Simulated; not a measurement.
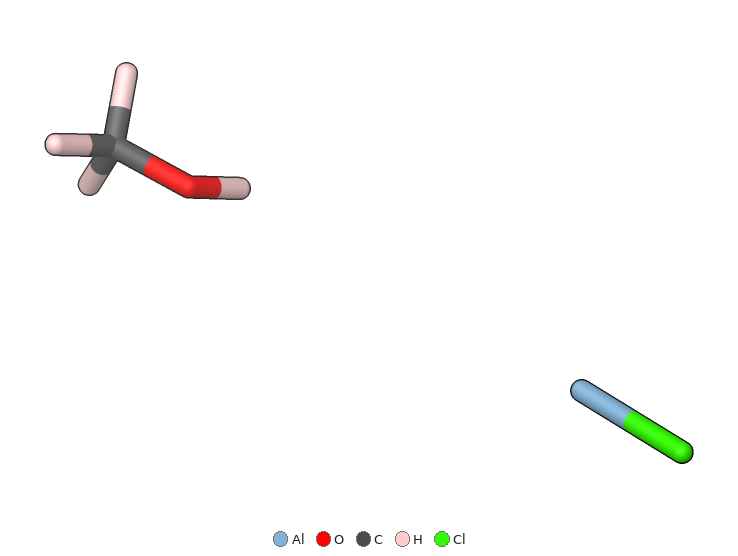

Geometry: start. Level of theory: RKS PBE0-D4/def2-SVP.

### What is the dipole moment?

2.64 D.

### Give the harmonic zero-point energy at this level.

139.0 kJ/mol.

### Give the dispersion correction at this level.

−6.8 kJ/mol.

Timing: the PBE0-D4/def2-SVP run behind this (8 atoms in its input) needed 20 s of wall time on 4 threads of Arm Neoverse V2. The host was shared, and the program was a development build.
